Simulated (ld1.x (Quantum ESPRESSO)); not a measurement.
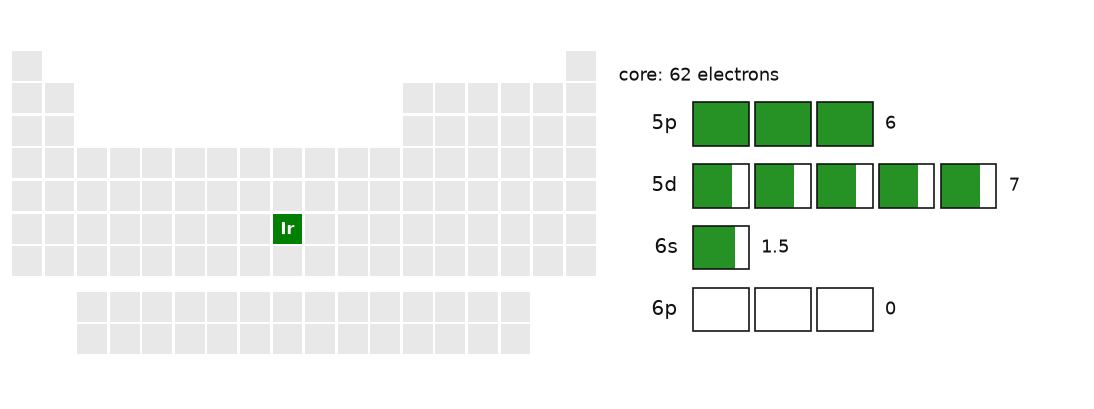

Left, the place of iridium in the periodic table; right, the valence shells of the reference configuration: a box for each of the 2l + 1 orbitals, shaded by the share of the shell that is filled, with the electron count at the right.

Pseudopotential generation, with input and output: Ir

Iridium (Ir, Z = 77), core [Kr] 4d10 4f14 5s2, reference valence 5p6 5d7 6s1.5 6p0 (an ion of charge +0.5), valence charge 15. Level asked for: ultrasoft potential, LDA (PZ), fully relativistic, made with ld1.x (Quantum ESPRESSO) 7.5.

## Input
```
 &input
   title='Ir', zed=77., rel=2, dft='PZ', iswitch=3,
   config='[Xe] 4f14 5d7 6s1.5 6p0', rel_dist='average',
   nld=5, rlderiv=2.30, eminld=-6.0, emaxld=5.0, deld=0.02
 /
 &inputp
   pseudotype=3, tm=.true., lloc=-1, rcloc=1.60,
   nlcc=.true., rcore=1.75,
   which_augfun='PSQ', rmatch_augfun_nc=.true.,
   file_pseudopw='Ir.UPF', file_wfcaegen='ae.wfc', file_wfcncgen='nc.wfc', file_beta='beta', file_chi='chi', file_wfcusgen='us.wfc'
 /
6
6S  1  0   1.50   0.00  1.55  2.10  0.0
6S  1  0   0.00   2.70  1.55  2.10  0.0
5P  2  1   6.00   0.00  1.70  1.80  0.0
6P  3  1   0.00   0.00  1.70  1.80  0.0
5D  3  2   7.00   0.00  1.70  1.95  0.0
5D  3  2   0.00   1.70  1.70  1.95  0.0
 &test
   configts(1)='5p6 5d7 6s1.5 6p0'
 /
```

Launched with:
```bash
ld1.x < Ir.in > Ir.out
```

## The program's output
```
     Program LD1 v.7.5
     --------------------------- All-electron run ----------------------------

     Ir
     dirac relativistic calculation

     atomic number is 77.00
     dft =PZ   lsd =0 sic =0 latt =0  beta=0.20 tr2=1.0E-14
     Exchange-correlation= PZ
                           (   1   1   0   0   0   0   0)
     mesh =1277 r(mesh) = 100.10249 a.u. xmin = -7.00 dx = 0.01250
     1 Ry =  13.60569312 eV, c = 137.03599908

     n l j   nl                  e(Ry)          e(Ha)          e(eV)
     Spin orbit split results
     1 0 0.5 1S 1( 2.00)     -5583.1895     -2791.5947    -75963.1627
     2 0 0.5 2S 1( 2.00)      -976.2966      -488.1483    -13283.1921
     2 1 0.5 2P 1( 2.00)      -935.4371      -467.7186    -12727.2702
     2 1 1.5 2P 1( 4.00)      -815.9246      -407.9623    -11101.2202
     3 0 0.5 3S 1( 2.00)      -228.5254      -114.2627     -3109.2460
     3 1 0.5 3P 1( 2.00)      -210.1970      -105.0985     -2859.8765
     3 1 1.5 3P 1( 4.00)      -184.0349       -92.0174     -2503.9219
     4 0 0.5 4S 1( 2.00)       -48.9329       -24.4664      -665.7658
     4 1 0.5 4P 1( 2.00)       -41.2046       -20.6023      -560.6169
     4 1 1.5 4P 1( 4.00)       -34.9985       -17.4993      -476.1795
     3 2 1.5 3D 1( 4.00)      -153.3554       -76.6777     -2086.5069
     3 2 2.5 3D 1( 6.00)      -147.6979       -73.8489     -2009.5321
     5 0 0.5 5S 1( 2.00)        -7.5042        -3.7521      -102.1002
     5 1 0.5 5P 1( 2.00)        -5.0675        -2.5337       -68.9466
     5 1 1.5 5P 1( 4.00)        -4.0579        -2.0289       -55.2103
     4 2 1.5 4D 1( 4.00)       -22.3135       -11.1567      -303.5902
     4 2 2.5 4D 1( 6.00)       -21.1616       -10.5808      -287.9177
     4 3 2.5 4F 1( 6.00)        -5.0084        -2.5042       -68.1424
     4 3 3.5 4F 1( 8.00)        -4.7788        -2.3894       -65.0188
     5 2 1.5 5D 1( 2.80)        -0.8901        -0.4451       -12.1106
     5 2 2.5 5D 1( 4.20)        -0.7980        -0.3990       -10.8569
     6 0 0.5 6S 1( 1.50)        -0.7467        -0.3733       -10.1590
     6 1 0.5 6P 1( 0.00)        -0.3599        -0.1800        -4.8972
     6 1 1.5 6P 1( 0.00)        -0.2967        -0.1484        -4.0374
     Averaged results
     1 0     1S 1( 2.00)     -5583.1895     -2791.5947    -75963.1627
     2 0     2S 1( 2.00)      -976.2966      -488.1483    -13283.1921
     2 1     2P 1( 6.00)      -855.7621      -427.8811    -11643.2368
     3 0     3S 1( 2.00)      -228.5254      -114.2627     -3109.2460
     3 1     3P 1( 6.00)      -192.7556       -96.3778     -2622.5734
     4 0     4S 1( 2.00)       -48.9329       -24.4664      -665.7658
     4 1     4P 1( 6.00)       -37.0672       -18.5336      -504.3253
     3 2     3D 1(10.00)      -149.9609       -74.9805     -2040.3220
     5 0     5S 1( 2.00)        -7.5042        -3.7521      -102.1002
     5 1     5P 1( 6.00)        -4.3944        -2.1972       -59.7890
     4 2     4D 1(10.00)       -21.6223       -10.8112      -294.1867
     4 3     4F 1(14.00)        -4.8772        -2.4386       -66.3575
     5 2     5D 1( 7.00)        -0.8348        -0.4174       -11.3584
     6 0     6S 1( 1.50)        -0.7467        -0.3733       -10.1590
     6 1     6P 1( 0.00)        -0.3178        -0.1589        -4.3240

     final scf error:  4.1E-15 reached in  29 iterations

     Etot =  -35695.565881 Ry,  -17847.782940 Ha, -485662.915225 eV

     Ekin =   40681.258229 Ry,   20340.629115 Ha,  553496.715324 eV
     Encl =  -89597.151070 Ry,  -44798.575535 Ha,-1219031.342154 eV
     Eh   =   13897.541855 Ry,    6948.770928 Ha,  189085.689647 eV
     Exc  =    -677.214895 Ry,    -338.607448 Ha,   -9213.978043 eV

     normalization and overlap integrals

     s(1S/1S) =  1.000000  <r> =   0.0174  <r2> =    0.0004  r(max) =   0.0108
     s(2S/2S) =  1.000000  <r> =   0.0730  <r2> =    0.0064  r(max) =   0.0627
     s(2P/2P) =  1.000000  <r> =   0.0602  <r2> =    0.0045  r(max) =   0.0465
     s(2P/2P) =  1.000000  <r> =   0.0685  <r2> =    0.0057  r(max) =   0.0533
     s(3S/3S) =  1.000000  <r> =   0.1901  <r2> =    0.0414  r(max) =   0.1771
     s(3P/3P) =  1.000000  <r> =   0.1802  <r2> =    0.0379  r(max) =   0.1643
     s(3P/3P) =  1.000000  <r> =   0.1955  <r2> =    0.0444  r(max) =   0.1793
     s(4S/4S) =  1.000000  <r> =   0.4234  <r2> =    0.2027  r(max) =   0.3990
     s(4P/4P) =  1.000000  <r> =   0.4268  <r2> =    0.2075  r(max) =   0.3940
     s(4P/4P) =  1.000000  <r> =   0.4608  <r2> =    0.2416  r(max) =   0.4247
     s(3D/3D) =  1.000000  <r> =   0.1705  <r2> =    0.0341  r(max) =   0.1396
     s(3D/3D) =  1.000000  <r> =   0.1752  <r2> =    0.0359  r(max) =   0.1432
     s(5S/5S) =  1.000000  <r> =   0.9777  <r2> =    1.0737  r(max) =   0.8880
     s(5P/5P) =  1.000000  <r> =   1.0635  <r2> =    1.2803  r(max) =   0.9453
     s(5P/5P) =  1.000000  <r> =   1.1642  <r2> =    1.5362  r(max) =   1.0317
     s(4D/4D) =  1.000000  <r> =   0.4721  <r2> =    0.2582  r(max) =   0.4195
     s(4D/4D) =  1.000000  <r> =   0.4835  <r2> =    0.2705  r(max) =   0.4301
     s(4F/4F) =  1.000000  <r> =   0.5314  <r2> =    0.3461  r(max) =   0.3940
     s(4F/4F) =  1.000000  <r> =   0.5391  <r2> =    0.3564  r(max) =   0.3990
     s(5D/5D) =  1.000000  <r> =   1.6556  <r2> =    3.2687  r(max) =   1.2760
     s(5D/5D) =  1.000000  <r> =   1.7278  <r2> =    3.5726  r(max) =   1.3247
     s(6S/6S) =  1.000000  <r> =   2.7768  <r2> =    8.7557  r(max) =   2.3542
     s(6P/6P) =  1.000000  <r> =   3.6004  <r2> =   14.9212  r(max) =   2.9482
     s(6P/6P) =  1.000000  <r> =   4.0031  <r2> =   18.4278  r(max) =   3.2992

     ------------------------ End of All-electron run ------------------------

     --------------------- Generating US pseudopotential ---------------------

      Generating local potential from pseudized AE potential:
      Matching radius rcloc =   1.6000

      Local pseudo, rcloc= 1.618 Estimated cut-off energy=     9.52 Ry

      Computing core charge for nlcc:

       r > 1.77 : true rho core
       r < 1.77 : rho core = a sin(br)/r    a=   0.51  b=   1.60

      Integrated core pseudo-charge :   0.65

     Fully relativistic calculation: |psi|^2

     Wfc 6S LC norm =  0.99993518 SC norm =  0.00006106 missing  0.00000376

     Wfc 5P LC norm =  0.99955768 SC norm =  0.00044226 missing  0.00000006

     Wfc 5P LC norm =  0.99962563 SC norm =  0.00037401 missing  0.00000036

     Wfc 6P LC norm =  0.99996359 SC norm =  0.00003580 missing  0.00000062

     Wfc 6P LC norm =  0.99997078 SC norm =  0.00002451 missing  0.00000470

     Wfc 5D LC norm =  0.99980922 SC norm =  0.00019072 missing  0.00000006

     Wfc 5D LC norm =  0.99982400 SC norm =  0.00017129 missing  0.00000471
      Wfc-us  6S rcutus= 2.078  Estimated cut-off energy=    27.99 Ry
      Wfc-us  6S rcutus= 2.078  Estimated cut-off energy=    14.73 Ry
      Wfc-us  5P rcutus= 1.788  Estimated cut-off energy=    27.22 Ry
      Wfc-us  5P rcutus= 1.788  Estimated cut-off energy=    26.70 Ry
      Wfc-us  6P rcutus= 1.788  Estimated cut-off energy=    50.67 Ry
      Wfc-us  6P rcutus= 1.788  Estimated cut-off energy=    48.93 Ry
      Wfc-us  5D rcutus= 1.927  Estimated cut-off energy=    31.27 Ry
      Wfc-us  5D rcutus= 1.927  Estimated cut-off energy=    31.12 Ry
      Wfc-us  5D rcutus= 1.927  Estimated cut-off energy=    52.66 Ry
      Wfc-us  5D rcutus= 1.927  Estimated cut-off energy=    51.05 Ry

 %%%%%%%%%%%%%%%%%%%%%%%%%%%%%%%%%%%%%%%%%%%%%%%%%%%%%%%%%%%%%%%%%%%%%%%%%%%%%%
     Error in routine find_q (1):
     problem finding q
 %%%%%%%%%%%%%%%%%%%%%%%%%%%%%%%%%%%%%%%%%%%%%%%%%%%%%%%%%%%%%%%%%%%%%%%%%%%%%%

     stopping ...
```

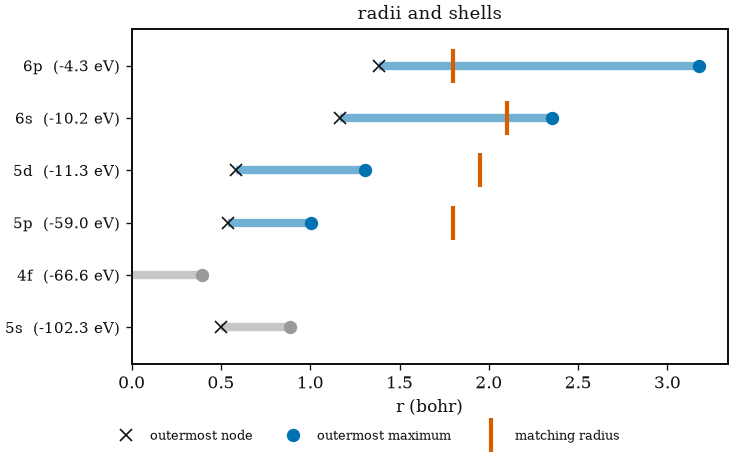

Outer shells of the all-electron reference atom: each bar runs from the outermost node (or the nucleus) to the outermost maximum of u(r); the tick is the radius chosen for the pseudo-wave. Shells without a tick have no pseudo-wave of their own. Levels, nodes and maxima are from ld1.x, scalar-relativistic.

- Radii against the shells: 5p: 1.80 bohr, outside the maximum; 5d: 1.95 bohr, outside the maximum; 6s: 2.10 bohr, between node and maximum; 6p: 1.80 bohr, between node and maximum.

## Outcome

```tsv
quantity	value
outcome	ended with an error
hardware	1 CPU thread, shared host
```

## What went wrong

The generator stopped with the message “find_q: problem finding q”. In words: no Bessel wave vectors were found that match the logarithmic derivative at the chosen radius.

The calculation behind this lasted 0.17 s of wall time on one thread (processor not recorded).
